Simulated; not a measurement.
**Interface layers in Ti/LiH/Ti**

Aim: how does a layer inserted at one face change the conductance of Ti/LiH/Ti? Both electrodes are Ti hcp(0001); the barrier is LiH rock salt(111) (Li and Li faces). In the first transport cell, after relaxation, the nearest pair of electrode and barrier is Ti–Li at 3.14 Å, at a slant, at the lower face and Ti–Li at 3.15 Å, at a slant, at the upper one. Added layers are forced onto the same net, whatever their own spacing. All share a net of side 2.883 Å, which strains the lower electrode by -1.6 % and the barrier by +1.7 %, against typed lattice constants near PBE's. The first steps treat the bulk electrodes alone.

Program: an electronic-structure code. Level of theory: PBE DFT, plane waves, PAW files, in the first sound run; inputs show where later runs differ. Results are calculated unless marked as measured.

## (1) Set-up

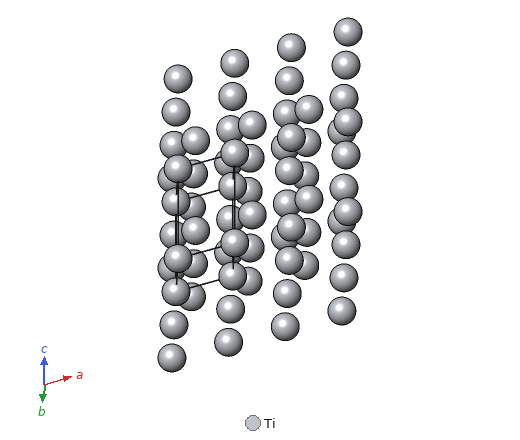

The cell as given, from a free direction (titanium light grey). 3×3×2 cells are drawn. Some periodic images of atoms are drawn too.

## (2) Layer spacing of the electrode

The electrode is held to the junction's net and relaxed along the normal; its spacing is used for the ideal lead layers.

input.yaml reads:

```yaml
crystal:
  lattice:
    - [2.883, 0.0, 0.0]
    - [-1.4415, 2.4967512391, 0.0]
    - [0.0, 0.0, 4.7022133106]
  atoms:
    - { symbol: Ti, position: [0.0, 0.0, 0.0] }
    - { symbol: Ti, position: [0.3333333333, 0.6666666667, 0.5] }
kpoints:
  mp_grid: { grid: [18, 18, 7] }
scf:
  occupations: { method: fermi_dirac, width: 0.1 }
  max_iter: 150
hamiltonian:
  xc: pbe
relax:
  f_tol: 0.01
  max_steps: 40
  cell: { fix: [a, b, angles] }
```

The run is started by

```
$ dft run input.yaml --threads 4 --pin off --max-ram 10240MiB --backend cpu --events-out ev --progress --plain --runs-dir out
```

Numbers of over 12 decimals in the logs are rounded to 6 here.

Output:

```text
Engine: dft, aarch64-unknown-linux-gnu
Pseudopotentials: kind: paw
Pseudopotential: Ti, paw, valence charge 12, recommended cutoff 420 eV (normal), Ti.paw
Functional definition: PBE
  parameter kappa = 0.804
  parameter beta = 0.066725
  exchange = pbe_x(kappa = kappa, mu = beta*pi^2/3)
  correlation = pbe_c(beta = beta)
Crystal: 2 atoms, lattice volume = 33.847 Å³
Basis set: ecut = 420 eV, 663 PW (Γ), exchange–correlation on 40×40×64 points (8 copies of the dense FFT grid, shifted against one another)
Bands: 16, of which v1, the nominal top of the filled ones, is band 12 counted from 1 (11 counted from 0)
Symmetry: 24 space group operations
Space group: P63/mmc (ITA 194), of the structure as read, at distance tolerance 3.2e-5 Å
k-points: 148 of 2268
Non-local potential: Ti, projectors of the file, l = 0: 3, l = 1: 2, l = 2: 3, l = 3: 1
PAW form: soft (Blöchl's): semilocal exchange-correlation on the pseudo side does not see the compensation charge
PAW one-centre angular grid: Ti, 590 points (default); XC on 64 Gauss nodes
Initial density: superposition of atomic densities (neutral atoms: chi_scale 0, normalization atom), corrected by the library's trained network
Initial wavefunctions: pseudopotential atomic-orbital guess
Functional: x = pbe(κ = 0.804, μ = 0.219515), c = pbe(β = 0.066725)
SCF iter   1: F=—  HF=-4999.352680 eV  |F-HF|=—  |Δ(HF+E_count)|=         —  Δρ=3.82e-3  dr2=1.81e-3  ethr=1.77e-3  ⟨swp⟩=3.6  Hψ=9501  notcnv=0
preconditioner: auto → none  [metal: Δε(μ)=0.016 eV  Ē_g=2.897 eV  σ=0.100 eV  W_gap=0.04  n_scr=8 (ndim 8)  ℏωp=18.1 eV  f_vac=0.000  D(μ)=2.18/eV (n_scr^D=22)  sad-step TF]
SCF iter   2: F=—  HF=-4999.352448 eV  |F-HF|=—  |Δ(HF+E_count)|=   2.33e-4  Δρ=2.05e-3  dr2=5.55e-4  ethr=7.53e-6  ⟨swp⟩=1.0  Hψ=3573  notcnv=0
SCF iter   3: F=—  HF=-4999.352737 eV  |F-HF|=—  |Δ(HF+E_count)|=   2.90e-4  Δρ=2.39e-4  dr2=8.33e-6  ethr=2.31e-6  ⟨swp⟩=2.2  Hψ=3129  notcnv=0
SCF iter   4: F=—  HF=-4999.352785 eV  |F-HF|=—  |Δ(HF+E_count)|=   4.81e-5  Δρ=6.00e-5  dr2=1.07e-6  ethr=3.47e-8  ⟨swp⟩=2.5  Hψ=4314  notcnv=0
iter 5 did not close the SCF: its close was put off for the readings that it lacked (scf_convergence_deferred on its scf_iter line)
SCF iter   5: F=-4999.352785 eV  HF=-4999.352785 eV  |F-HF|=5.92e-10  |Δ(HF+E_count)|=   3.42e-7  Δρ=8.56e-6  dr2=1.43e-8  ethr=4.44e-9  ⟨swp⟩=2.1  Hψ=3845  notcnv=0
SCF iter   6: F=-4999.352785 eV  HF=-4999.352785 eV  |F-HF|=7.91e-11  |Δ(HF+E_count)|=   3.99e-9  Δρ=7.05e-7  dr2=4.78e-11  ethr=5.97e-11  ⟨swp⟩=1.3  Hψ=7722  notcnv=0
SCF 1 converged in 6 iterations: F = -4999.352785 eV  dr2 = 4.78e-11
  greatest PAW one-centre occupation: 0.999 electrons in one spin orbital (limit 2), on the Ti atom at site 1 (counted from 0), in its partial waves of l = 0
relax step   1: F+E_penalty+E_count = -4999.35278507 eV  Δ(F+E_penalty+E_count) = +0.000e0 eV  max|allowed force component| = 2.220e-16 eV/Å  Δτ_max = 0.0000 Å  P = +3.324 GPa  Ω = 33.847 Å³  fix = [a, b, alpha, beta, gamma]  reactions: a +4.425, b +4.425 GPa  (6 SCF iters, dr2 threshold 1.00e-7 eV, accepted)
Crystal: 2 atoms, lattice volume = 34.124 Å³
Initial density: handed on by an earlier stage of this run
Initial wavefunctions: those handed on with the density
iter 1 solved again at ethr=2.73e-7 eV; its pass at ethr=3.10e-3 eV (dr2=6.55e-5 eV) is discarded
SCF iter   1: F=—  HF=-4999.353288 eV  |F-HF|=—  |Δ(HF+E_count)|=         —  Δρ=4.98e-4  dr2=7.40e-5  ethr=2.73e-7  ⟨swp⟩=2.0  Hψ=16235  notcnv=0
preconditioner: auto → none  [metal: Δε(μ)=0.011 eV  Ē_g=2.873 eV  σ=0.100 eV  W_gap=0.03  n_scr=8 (ndim 8)  ℏωp=18.0 eV  f_vac=0.000  D(μ)=2.23/eV (n_scr^D=22)]
SCF iter   2: F=—  HF=-4999.353339 eV  |F-HF|=—  |Δ(HF+E_count)|=   5.07e-5  Δρ=1.95e-4  dr2=5.53e-6  ethr=2.73e-7  ⟨swp⟩=2.3  Hψ=3375  notcnv=0
SCF iter   3: F=—  HF=-4999.353340 eV  |F-HF|=—  |Δ(HF+E_count)|=   1.56e-6  Δρ=5.52e-5  dr2=3.83e-7  ethr=2.30e-8  ⟨swp⟩=2.0  Hψ=3037  notcnv=0
iter 4 did not close the SCF: its close was put off for the readings that it lacked (scf_convergence_deferred on its scf_iter line)
SCF iter   4: F=-4999.353341 eV  HF=-4999.353341 eV  |F-HF|=4.69e-9  |Δ(HF+E_count)|=   3.07e-7  Δρ=7.19e-6  dr2=8.34e-9  ethr=1.59e-9  ⟨swp⟩=2.0  Hψ=2921  notcnv=0
iter 5 did not close the SCF: its close was put off for the readings that it lacked (scf_convergence_deferred on its scf_iter line)
SCF iter   5: F=-4999.353341 eV  HF=-4999.353341 eV  |F-HF|=5.28e-11  |Δ(HF+E_count)|=   6.24e-9  Δρ=8.99e-7  dr2=1.95e-10  ethr=3.47e-11  ⟨swp⟩=2.3  Hψ=3488  notcnv=0
SCF iter   6: F=-4999.353341 eV  HF=-4999.353341 eV  |F-HF|=9.09e-13  |Δ(HF+E_count)|=  1.27e-11  Δρ=9.01e-8  dr2=7.94e-13  ethr=1.00e-12  ⟨swp⟩=1.0  Hψ=6998  notcnv=0
SCF 2 converged in 6 iterations: F = -4999.353341 eV  dr2 = 7.94e-13
relax step   2: F+E_penalty+E_count = -4999.35334080 eV  Δ(F+E_penalty+E_count) = -5.557e-4 eV  max|allowed force component| = 2.220e-16 eV/Å  Δτ_max = 0.0000 Å  P = +2.342 GPa  Ω = 34.124 Å³  energy of the carried Pulay correction = -2.736e-5 eV  fix = [a, b, alpha, beta, gamma]  reactions: a +3.732, b +3.732 GPa  (6 SCF iters, dr2 threshold 2.00e-7 eV, accepted)
Crystal: 2 atoms, lattice volume = 34.047 Å³
iter 1 solved again at ethr=1.57e-8 eV; its pass at ethr=3.10e-3 eV (dr2=3.77e-6 eV) is discarded
SCF iter   1: F=—  HF=-4999.353399 eV  |F-HF|=—  |Δ(HF+E_count)|=         —  Δρ=1.41e-4  dr2=5.96e-6  ethr=1.57e-8  ⟨swp⟩=2.1  Hψ=15570  notcnv=0
preconditioner: auto → none  [metal: Δε(μ)=0.014 eV  Ē_g=2.881 eV  σ=0.100 eV  W_gap=0.04  n_scr=8 (ndim 8)  ℏωp=18.0 eV  f_vac=0.000  D(μ)=2.22/eV (n_scr^D=22)]
SCF iter   2: F=—  HF=-4999.353456 eV  |F-HF|=—  |Δ(HF+E_count)|=   5.69e-5  Δρ=5.51e-5  dr2=4.43e-7  ethr=1.57e-8  ⟨swp⟩=3.0  Hψ=4843  notcnv=0
iter 3 did not close the SCF: its close was put off for the readings that it lacked (scf_convergence_deferred on its scf_iter line)
SCF iter   3: F=-4999.353456 eV  HF=-4999.353456 eV  |F-HF|=1.89e-8  |Δ(HF+E_count)|=   1.14e-7  Δρ=1.57e-5  dr2=3.14e-8  ethr=1.84e-9  ⟨swp⟩=2.0  Hψ=2940  notcnv=0
iter 4 did not close the SCF: its close was put off for the readings that it lacked (scf_convergence_deferred on its scf_iter line)
SCF iter   4: F=-4999.353456 eV  HF=-4999.353456 eV  |F-HF|=3.61e-10  |Δ(HF+E_count)|=   2.39e-8  Δρ=1.99e-6  dr2=6.37e-10  ethr=1.31e-10  ⟨swp⟩=2.0  Hψ=2922  notcnv=0
iter 5 did not close the SCF: its close was put off for the readings that it lacked (scf_convergence_deferred on its scf_iter line)
SCF iter   5: F=-4999.353456 eV  HF=-4999.353456 eV  |F-HF|=4.55e-12  |Δ(HF+E_count)|=  4.65e-10  Δρ=2.84e-7  dr2=1.87e-11  ethr=2.65e-12  ⟨swp⟩=2.3  Hψ=3419  notcnv=0
SCF iter   6: F=-4999.353456 eV  HF=-4999.353456 eV  |F-HF|=0.00e0  |Δ(HF+E_count)|=  9.09e-13  Δρ=2.24e-8  dr2=5.69e-14  ethr=1.00e-12  ⟨swp⟩=1.0  Hψ=5328  notcnv=0
SCF 3 converged in 6 iterations: F = -4999.353456 eV  dr2 = 5.69e-14
relax step   3: F+E_penalty+E_count = -4999.35345608 eV  Δ(F+E_penalty+E_count) = -1.153e-4 eV  max|allowed force component| = 1.480e-16 eV/Å  Δτ_max = 0.0000 Å  P = +2.613 GPa  Ω = 34.047 Å³  energy of the carried Pulay correction = -1.972e-5 eV  fix = [a, b, alpha, beta, gamma]  reactions: a +3.923, b +3.923 GPa  (6 SCF iters, dr2 threshold 2.00e-7 eV, accepted)
Initial wavefunctions: pseudopotential atomic-orbital guess (no wavefunctions were taken with the density)
iter 1 solved again at ethr=6.16e-10 eV; its pass at ethr=3.10e-3 eV (dr2=1.48e-7 eV) is discarded
SCF iter   1: F=—  HF=-4999.353416 eV  |F-HF|=—  |Δ(HF+E_count)|=         —  Δρ=6.69e-6  dr2=2.39e-9  ethr=6.16e-10  ⟨swp⟩=3.0  Hψ=16585  notcnv=0
preconditioner: auto → none  [metal: Δε(μ)=0.014 eV  Ē_g=2.880 eV  σ=0.100 eV  W_gap=0.04  n_scr=8 (ndim 8)  ℏωp=18.0 eV  f_vac=0.000  D(μ)=2.22/eV (n_scr^D=22)]
SCF iter   2: F=—  HF=-4999.353474 eV  |F-HF|=—  |Δ(HF+E_count)|=   5.80e-5  Δρ=3.24e-6  dr2=5.38e-10  ethr=9.95e-12  ⟨swp⟩=2.0  Hψ=4369  notcnv=0
SCF iter   3: F=—  HF=-4999.353474 eV  |F-HF|=—  |Δ(HF+E_count)|=  7.35e-10  Δρ=1.26e-6  dr2=7.01e-11  ethr=2.24e-12  ⟨swp⟩=2.5  Hψ=4007  notcnv=0
iter 4 did not close the SCF: its close was put off for the readings that it lacked (scf_convergence_deferred on its scf_iter line)
SCF iter   4: F=-4999.353474 eV  HF=-4999.353474 eV  |F-HF|=1.82e-12  |Δ(HF+E_count)|=  1.61e-10  Δρ=1.30e-7  dr2=2.54e-12  ethr=1.00e-12  ⟨swp⟩=2.0  Hψ=3292  notcnv=0
iter 5 did not close the SCF: its close was put off for the readings that it lacked (scf_convergence_deferred on its scf_iter line)
SCF iter   5: F=-4999.353474 eV  HF=-4999.353474 eV  |F-HF|=0.00e0  |Δ(HF+E_count)|=  2.73e-12  Δρ=3.42e-8  dr2=2.16e-13  ethr=1.00e-12  ⟨swp⟩=1.0  Hψ=2368  notcnv=0
iter 6 did not close the SCF: its close was put off for the readings that it lacked (scf_convergence_deferred on its scf_iter line)
SCF iter   6: F=-4999.353474 eV  HF=-4999.353474 eV  |F-HF|=0.00e0  |Δ(HF+E_count)|=    0.00e0  Δρ=8.16e-9  dr2=1.26e-14  ethr=1.00e-12  ⟨swp⟩=1.0  Hψ=2368  notcnv=0
iter 7 did not close the SCF: its close was put off for the readings that it lacked (scf_convergence_deferred on its scf_iter line)
SCF iter   7: F=-4999.353474 eV  HF=-4999.353474 eV  |F-HF|=2.73e-12  |Δ(HF+E_count)|=  1.82e-12  Δρ=1.26e-9  dr2=2.40e-16  ethr=1.00e-12  ⟨swp⟩=1.0  Hψ=2368  notcnv=0
SCF iter   8: F=-4999.353474 eV  HF=-4999.353474 eV  |F-HF|=0.00e0  |Δ(HF+E_count)|=    0.00e0  Δρ=4.21e-10  dr2=4.03e-17  ethr=1.00e-12  ⟨swp⟩=1.6  Hψ=5451  notcnv=0
SCF 4 converged in 8 iterations: F = -4999.353474 eV  dr2 = 4.03e-17
relax step   4: F+E_penalty+E_count = -4999.35347370 eV  Δ(F+E_penalty+E_count) = -1.761e-5 eV  max|allowed force component| = 1.388e-16 eV/Å  Δτ_max = 0.0000 Å  P = +2.612 GPa  Ω = 34.047 Å³  fix = [a, b, alpha, beta, gamma]  reactions: a +3.923, b +3.923 GPa  stress off target by 8.58e-3 GPa on what of the cell is left free  SCF on the basis re-selected at this cell (its energy is not comparable with the rows above)  (8 SCF iters)
basis re-selected at this cell: Δ(F+E_penalty+E_count) = -1.761e-5 eV, ΔP = -0.001 GPa vs the last step (what re-selecting the basis moved, of the pressure what is left beyond the Pulay correction that the steps carried, after the strain that the cell walked since its last selection, with what the two solves' SCF thresholds leave and, on support functions, any second-order correction that the steps lacked; it is no m [...]
SCF converged after 8 iterations
Free energy (F): -4999.353474 eV
Harris-Foulkes:  -4999.353474 eV  (|F-HF|=0.00e0)
Internal energy: -4999.276844 eV  (E = F + TS)
E sigma→0 (E₀):  -4999.315159 eV
Entropy (-TS):   -0.076629 eV (-38.315 meV/atom)
Fermi energy:    13.667666 eV
--- Per-component energies (eV) ---
  E_band       = -306.417847
  E_kinetic    = 545.923327
  E_local      = -1603.390989  (includes V_loc(G=0)·N_el)
  E_nonlocal   = 16.233768
  E_hartree    = 660.599749
  E_xc         = -195.287997
  E_vxc        = -244.353777  (∫ρ·V_xc dr)
  E_paw        = -2095.329475  (= ΣΔE_a)
  E_vpaw       = -342.029896  (= ΣTr[D̂ρ^β])
  E_aug_tail   = 0.000222  (compensation charges beyond the density's cutoff)
  E_ewald      = -2328.025449
  E_smearing   = -0.076629  (= −TS)
  E_closure    = 0.000000  (closes the sum)
  Σ components = -4999.353474   (vs F -4999.353474, Δ=0.00e0)
--- Forces (eV/Å), atoms counted from 1 ---
  atom   1  Ti    -0.00000000    -0.00000000     0.00000000
  atom   2  Ti     0.00000000     0.00000000     0.00000000
  max |Σ_I F_I| component: 1.85e-17 eV/Å
--- Stress (GPa, compression-positive) ---
        3.922605       0.000000       0.000000
        0.000000       3.922605       0.000000
        0.000000       0.000000      -0.008575
  P = ⅓ Tr σ = 2.6122 GPa (26.122 kbar)
--- Band table (eV; the first three rows and the last of 148) ---
  k-point 0: bands = [... 8 lower, 7.4708, 10.9466, 14.1966, 14.3903, 14.5323, 14.5323, 14.9871, 14.9871]
  k-point 1: bands = [... 8 lower, 7.6374, 10.8415, 13.9606, 14.3023, 14.4816, 14.4816, 14.9123, 14.9123]
  k-point 2: bands = [... 8 lower, 8.1175, 10.4369, 13.6103, 14.0681, 14.4198, 14.4198, 14.7374, 14.7374]
  k-point 147: bands = [... 8 lower, 12.4071, 12.5003, 12.6080, 12.6080, 13.5164, 13.5164, 15.2312, 15.5638]
--- Relaxed structure (3 steps of the walk, 3 accepted, 1 SCFs on fresh bases) ---
  F+E_penalty+E_count = -4999.35347370 eV   max|allowed force component| = 1.388e-16 eV/Å   (the final SCF, on the basis selected at the relaxed cell)
  cell:  # Å, volume = 34.0468 Å³
    - [2.883000, 0, 0.0]
    - [-1.441500, 2.496751, 0.0]
    - [0.0, 0.0, 4.729941]
  atoms:
    - { symbol: Ti, position: [9.251858539620039e-18, -5.0885221963063393e-17, 0.0] }
    - { symbol: Ti, position: [0.333333, 0.666667, 0.500000] }
```

It took 4.8 s on 4 threads of Arm Neoverse V1, shared host; peak memory 0.39 GiB.

Step by step:

```csv
step,energy less that of the first step (eV),largest force component (eV/Å),pressure (GPa),volume (Å³)
1,0.0000,0.0000,3.32,33.85
2,-0.0006,0.0000,2.34,34.12
3,-0.0007,0.0000,2.61,34.05
4*,-0.0007,0.0000,2.61,34.05
```

Relaxation steps marked * repeat the geometry before them on a plane-wave basis chosen anew for their cell, so energy and pressure can jump there.

Forces are held to the 24 operations that the run works with; a distortion that breaks them can't arise in this run.

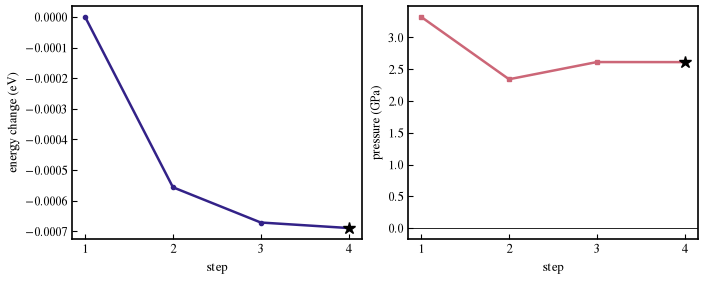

Energy and pressure along the relaxation. Stars mark steps on a basis chosen anew.

| conventional cell, symmetrised | before | after | change |
| --- | --- | --- | --- |
| a (Å) | 2.883 | 2.883 | -0.0 % |
| b (Å) | 2.883 | 2.883 | -0.0 % |
| c (Å) | 4.702 | 4.730 | +0.6 % |
| volume (Å³/atom) | 16.92 | 17.02 | +0.6 % |

Final coordinates:

```xyz
2
Lattice="2.8830 0.0000 0.0000 -1.4415 2.4968 0.0000 0.0000 0.0000 4.7299" Properties=species:S:1:pos:R:3 pbc="T T T"
Ti    0.0000    0.0000    0.0000
Ti    0.0000    1.6645    2.3650
```

Numbers from this step:

| Quantity | Value |
| --- | --- |
| free energy | -4999.3535 eV |
| Fermi energy | 13.67 eV |
| pressure | 2.612 GPa |

(Part 1 of 6 ends here.)

[Logs are printed without paths, hosts, clocks, repeated set-up lines and the standing remarks that a program may print on its own settings, such as how far it seeks lower states.]

[Hosts, paths, dates, database ids (printed as entryN), source tags and the programs' standing remarks are cut or masked in the printed files.]
